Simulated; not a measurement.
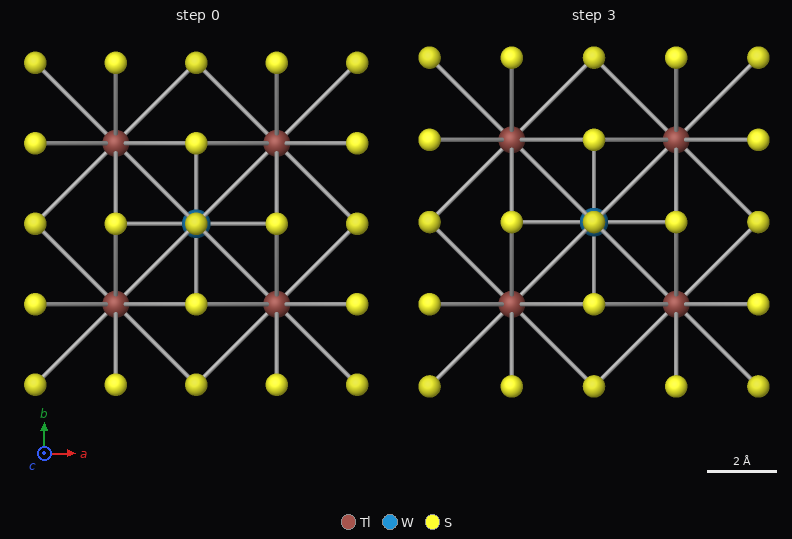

The structure of crystalline TlWS3 (built on the cubic perovskite type) (coarse preliminary run) before (left) and after (right) a relaxation, at one scale.

Style: ball-and-stick. Shown: the cell of the calculation, along the c axis.

Case: cubic perovskite type (Pm-3m, No. 221).

The calculation used an electronic-structure code, DFT PBE, scalar-relativistic, plane waves, PAW. Set-up: plane-wave cutoff 420 eV; k-point mesh 4 × 4 × 4; occupations gaussian; smearing width 0.1 eV; no spin polarisation; cell and atoms relaxed; force threshold 0.04 eV/Å; at most 70 steps.

What changed between the two?

Answer. No atom moves by more than 0.005 Å relative to the cell. Cell: a = b = c 4.681 → 4.782 Å (+2.1 %). Volume +6.6 %. Near-neighbour distances that change, for instance: S–Tl 3.310 → 3.381 Å, S–W 2.341 → 2.391 Å. The space group stays Pm-3m (No. 221). After 2 accepted moves (3 points after the start) the energy has fallen by 26.2 meV per atom. All forces vanish by symmetry, so only the cell relaxes. Pressure: 6.70 GPa at the start and −0.09 GPa at the end. At 1 point the geometry stayed and the basis and grid were re-selected for the new cell (energy shift of 0.2 meV per atom at most each time). Cost: 13 s on 1 thread of Arm Neoverse N1, on a shared host, peak memory 0.36 GiB.
